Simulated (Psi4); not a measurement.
**r2SCAN/6-31G(d) (spherical functions) run of GaBH3ClO (SMILES O[B](Cl)[GaH2])**

What is the vertical ionisation energy of GaBH3ClO at r2SCAN/6-31G* (spherical functions)? 

Program for the calculation: Psi4 1.11.

## Step 1: The molecule

The species is GaBH3ClO (7 atoms), meant as a singlet with charge 0. As SMILES, `O[B](Cl)[GaH2]`. The coordinates come from a PBE0-D4/def2-TZVP relaxation. This is one conformer, not always the lowest.

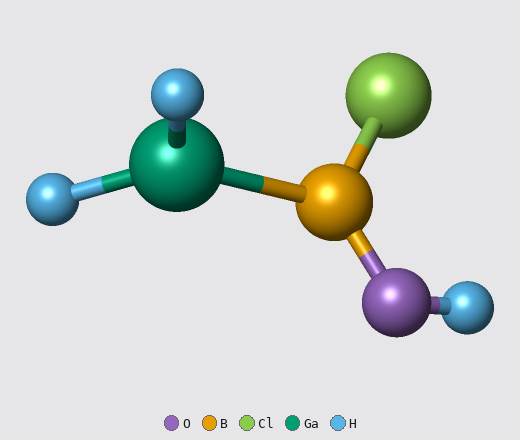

The structure, seen from a chosen angle (oxygen purple, boron amber, chlorine green, gallium teal, hydrogen blue).

## Step 2: Energy and gradient at r2SCAN/6-31G(d) (spherical functions)

Input file job.inp:

```
memory 2.2 GB

molecule geom {
  0 1
  O
  B 1 r2
  Cl 2 r3 1 a3
  Ga 2 r4 1 a4 3 d4
  H 1 r5 2 a5 3 d5
  H 4 r6 2 a6 1 d6
  H 4 r7 6 a7 2 d7

  r2 = 1.344214
  r3 = 1.788539
  a3 = 118.374
  r4 = 2.094733
  a4 = 123.37232
  d4 = 179.99219
  r5 = 0.965448
  a5 = 114.08867
  d5 = -0.01238
  r6 = 1.572289
  a6 = 121.27201
  d6 = -91.53881
  r7 = 1.572367
  a7 = 117.36431
  d7 = 177.5162
  units angstrom
  symmetry c1
}

set globals {
  basis 6-31G*
  puream true
  e_convergence 1e-09
  d_convergence 1e-08
  scf_type pk
  dft_radial_points 99
  dft_spherical_points 590
}

e, wfn = gradient("r2scan", return_wfn=True)
oeprop(wfn, "MULLIKEN_CHARGES", "MAYER_INDICES", "DIPOLE", title="R2SCAN")
print_variables()
```

On the command line:

```sh
$ psi4 -i job.inp -o job.out -n 1
```

job.out:

```text
[...]
  Running in c1 symmetry.
[...]
  Nuclear repulsion =  275.852683058120647
[...]
  Multiplicity = 1
[...]
  Nalpha       = 32
  Nbeta        = 32
[...]
    Number of basis functions: 84
[...]
   @RKS iter   1: -2484.39396446576711   -1.24083e+00   3.65869e-02 ADIIS/DIIS
[...]
   @RKS iter  14: -2486.58978138799830   -1.36424e-12   1.68024e-09 DIIS
[...]
    Orbital Energies [Eh]
    ---------------------
    Doubly Occupied:
       1A   -371.989540     2A   -101.189509     3A    -45.770797
       4A    -40.497535     5A    -40.493650     6A    -40.493429
       7A    -19.015662     8A     -9.367640     9A     -7.110193
      10A     -7.105207    11A     -7.104086    12A     -6.702854
      13A     -5.465514    14A     -3.736408    15A     -3.724134
      16A     -3.723104    17A     -1.023643    18A     -0.798604
      19A     -0.759788    20A     -0.754308    21A     -0.753825
      22A     -0.749852    23A     -0.748135    24A     -0.556174
      25A     -0.447395    26A     -0.423559    27A     -0.368046
      28A     -0.367889    29A     -0.307421    30A     -0.304877
      31A     -0.277418    32A     -0.246425
[...]
  @RKS Final Energy: -2486.58978138799830
   => Energetics <=
    Nuclear Repulsion Energy =            275.8526830581206468
    One-Electron Energy =               -4006.9318619876748926
    Two-Electron Energy =                1361.4655238334075875
    DFT Exchange-Correlation Energy =    -116.9761262918513012
    Empirical Dispersion Energy =           0.0000000000000000
    VV10 Nonlocal Energy =                  0.0000000000000000
    Total Energy =                      -2486.5897813879983005
[...]
  -Total Gradient:
     Atom            X                  Y                   Z
    ------   -----------------  -----------------  -----------------
       1       -0.000004943595    -0.009072742975     0.001867392371
       2        0.000004762444    -0.005191263214    -0.003150728559
       3        0.000005495961     0.003852285814    -0.002719034966
       4        0.000013520093     0.002972319558     0.002590300240
       5       -0.000000834858     0.007540828360     0.002577294321
       6       -0.000420151179    -0.000404557854    -0.000435324281
       7        0.000402294592    -0.000385195212    -0.000431173722
[...]
 Multipole Moments:
 ------------------------------------------------------------------------------------
     Multipole            Electronic (a.u.)      Nuclear  (a.u.)        Total (a.u.)
 ------------------------------------------------------------------------------------
 L = 1.  Multiply by 2.5417464519 to convert [e a0] to [Debye]
 Dipole X            :         -0.0001655            0.0002479            0.0000824
 Dipole Y            :          3.1251696           -3.4005042           -0.2753346
 Dipole Z            :          2.5925542           -3.1783437           -0.5857896
 Magnitude           :                                                    0.6472701
[...]
  Mulliken Charges: (a.u.)
   Center  Symbol    Alpha    Beta     Spin     Total
       1     O     4.27202  4.27202  0.00000 -0.54404
       2     B     2.29693  2.29693  0.00000  0.40613
       3    CL     8.59283  8.59283  0.00000 -0.18567
       4    GA    15.59684 15.59684  0.00000 -0.19367
       5     H     0.28159  0.28159  0.00000  0.43683
       6     H     0.47989  0.47989  0.00000  0.04022
       7     H     0.47990  0.47990  0.00000  0.04020
   Total alpha = 32.00000, Total beta = 32.00000, Total charge =  0.00000
  Mayer Bond Indices:
[...]
```

It took 33 s on 1 thread of Intel Xeon 6975P-C (Granite Rapids), shared host; peak memory 1.2 GiB.

## Step 3: The doublet cation

Input file run.py:

```python
import psi4

psi4.set_memory('2200 MB')
psi4.set_num_threads(1)
psi4.set_output_file('bclgah3o.out', False)

m = psi4.geometry("""
1 2
O     -1.59776344    -2.32266238     1.75196509
B     -0.06028226    -1.25647890     0.03382610
Cl     1.69886379    -3.28094250    -2.02295182
Ga     0.38248057     2.65733288    -0.36055974
H     -1.60796796    -4.14662604     1.71190290
H     -1.30636767     4.21881357    -2.24140416
H      2.49065903     4.13075234     1.12722163
units bohr
symmetry c1
""")

options = {'reference': 'uks', 'puream': True, 'e_convergence': 1e-09, 'd_convergence': 1e-08, 'scf_type': 'pk', 'dft_radial_points': 99, 'dft_spherical_points': 590, 'maxiter': 100}
psi4.set_options(options)

e_tot, wfn = psi4.gradient('r2scan/6-31G*', molecule=m, return_wfn=True)
print('gradient / Eh bohr^-1')
print(e_tot.np.round(6))
print(f'energy = {wfn.energy():.10f} Eh')
```

On the command line:

```sh
$ python run.py
```

bclgah3o.out:

```text
[...]
  Running in c1 symmetry.
[...]
  Nuclear repulsion =  275.852652696018652
[...]
  Multiplicity = 2
[...]
  Nalpha       = 32
  Nbeta        = 31
[...]
    Number of basis functions: 84
[...]
   @UKS iter   1: -2483.91828623792935   -7.65159e-01   3.67046e-02 ADIIS/DIIS
[...]
   @UKS iter  20: -2486.23637915346671   -1.36424e-12   7.79345e-09 DIIS
[...]
   @S^2 Observed:                7.554868532E-01
[...]
    Orbital Energies [Eh]
    ---------------------
    Alpha Occupied:
       1A   -372.247367     2A   -101.426888     3A    -46.027425
       4A    -40.753551     5A    -40.751840     6A    -40.749742
       7A    -19.232701     8A     -9.602595     9A     -7.348319
      10A     -7.339643    11A     -7.338643    12A     -6.968138
      13A     -5.722529    14A     -3.990802    15A     -3.985616
      16A     -3.978297    17A     -1.237541    18A     -1.030219
      19A     -1.016427    20A     -1.012569    21A     -1.008809
      22A     -1.006414    23A     -1.006346    24A     -0.781569
      25A     -0.687404    26A     -0.653608    27A     -0.592567
      28A     -0.583757    29A     -0.525726    30A     -0.520747
      31A     -0.509313    32A     -0.504340
[...]
  @UKS Final Energy: -2486.23637915346671
   => Energetics <=
    Nuclear Repulsion Energy =            275.8526526960186516
    One-Electron Energy =               -3991.5542825044967685
    Two-Electron Energy =                1346.1065046954759055
    DFT Exchange-Correlation Energy =    -116.6412540404642328
    Empirical Dispersion Energy =           0.0000000000000000
    VV10 Nonlocal Energy =                  0.0000000000000000
    Total Energy =                      -2486.2363791534667143
[...]
 Multipole Moments:
 ------------------------------------------------------------------------------------
     Multipole            Electronic (a.u.)      Nuclear  (a.u.)        Total (a.u.)
 ------------------------------------------------------------------------------------
 L = 1.  Multiply by 2.5417464519 to convert [e a0] to [Debye]
 Dipole X            :          0.7986525           -1.0240106           -0.2253580
 Dipole Y            :          4.1634985           -4.4198564           -0.2563579
 Dipole Z            :         -0.7909495            1.0399872            0.2490377
 Magnitude           :                                                    0.4225227
[...]
  -Total Gradient:
     Atom            X                  Y                   Z
    ------   -----------------  -----------------  -----------------
       1       -0.012785540549    -0.043162184144     0.013327236076
       2        0.011189823668     0.083622153018    -0.010396730988
       3        0.002445944641    -0.030147410992    -0.003637621107
       4       -0.007199707205    -0.044930068259     0.006932456842
       5        0.002894261282     0.010287588161    -0.002991395193
       6        0.007898896548     0.011796143520     0.003454946587
       7       -0.004058695456     0.012096797433    -0.007139505420
[...]
```

On the terminal:

```text
gradient / Eh bohr^-1
[[-0.012786 -0.043162  0.013327]
 [ 0.01119   0.083622 -0.010397]
 [ 0.002446 -0.030147 -0.003638]
 [-0.0072   -0.04493   0.006932]
 [ 0.002894  0.010288 -0.002991]
 [ 0.007899  0.011796  0.003455]
 [-0.004059  0.012097 -0.00714 ]]
energy = -2486.2363791535 Eh
```

Run time: 53 s. Hardware: 1 thread of Intel Xeon 6975P-C (Granite Rapids), shared host; peak memory 1.2 GiB.

## Step 4: What came out

Level: r2SCAN/6-31G* (spherical functions).

| quantity | value |
| --- | --- |
| singlet GaBH3ClO: total energy | -2486.58978 Eh |
| singlet GaBH3ClO: dipole moment | 1.65 D |
| singlet GaBH3ClO: HOMO energy | -6.71 eV |
| singlet GaBH3ClO: LUMO energy | -2.25 eV |
| singlet GaBH3ClO: HOMO–LUMO gap | 4.45 eV |
| singlet GaBH3ClO: largest force on an atom | 0.476 eV/Å |
| doublet cation: total energy | -2486.23638 Eh |
| doublet cation: HOMO energy (highest over α and β) | -13.36 eV |
| doublet cation: LUMO energy (lowest over α and β) | -12.43 eV |
| doublet cation: ⟨S²⟩ | 0.755 |
| doublet cation: largest force on an atom | 4.371 eV/Å |
| vertical ionisation energy (to the doublet cation) | 9.617 eV |

Removing an electron at fixed nuclei costs 9.62 eV (928 kJ/mol). The largest force (singlet GaBH3ClO) is 0.48 eV/Å: the shape isn't a stationary point for this species at this level. −ε(HOMO) before ionisation, 6.71 eV, is 2.91 eV below this ionisation energy. Mulliken charges (singlet GaBH3ClO) run from -0.54 on O1 to +0.44 on H5.
